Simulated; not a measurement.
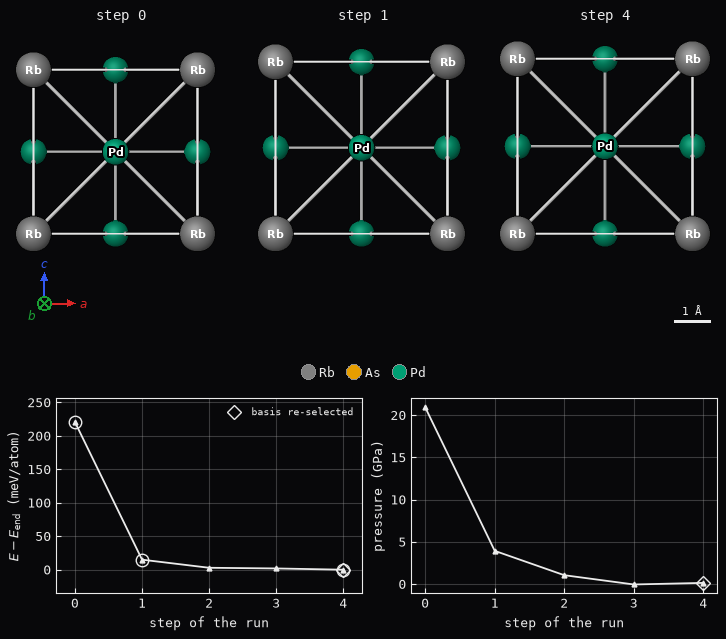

Frames of a relaxation of solid RbAsPd$_{3}$ (a generated structure, set up in Pm-3m) (coarse preliminary run), marked on the history of the run. A ball-and-stick model of the cell of the calculation, seen along the b axis.

All numbers below come from DFT PBE, scalar-relativistic, plane waves, PAW. (plane-wave cutoff 420 eV; k-point mesh 4 × 4 × 4; occupations gaussian; smearing width 0.1 eV; no spin polarisation; cell and atoms relaxed; force threshold 0.04 eV/Å; at most 70 steps)

> What happens along the run?

The atoms keep their places relative to the cell (all moves are under 0.005 Å). The drawn cell changes as follows: a = b = c 4.559 → 4.864 Å (+6.7 %); the volume changes by +21.4 %. Some distances before and after: As–Rb 3.948 → 4.212 Å, Pd–Rb 3.224 → 3.439 Å, As–Pd 2.280 → 2.432 Å. The space group stays Pm-3m (No. 221). Over 3 accepted moves (4 points after the start) the energy falls by 221 meV per atom. All forces vanish by symmetry, so only the cell relaxes. Pressure: 20.93 GPa at the start and 0.14 GPa at the end. At 1 point the geometry stayed and the basis and grid were re-selected for the new cell (energy shift of 1.9 meV per atom at most each time). The run took 17 s on 1 thread of Arm Neoverse V2, on a shared host, peak memory 0.39 GiB. Energy changes below include the shifts from bases selected anew. From step 0 to 1: volume +15.3 %, energy −206 meV per atom. From step 1 to 4: volume +5.3 %, energy −15.0 meV per atom.
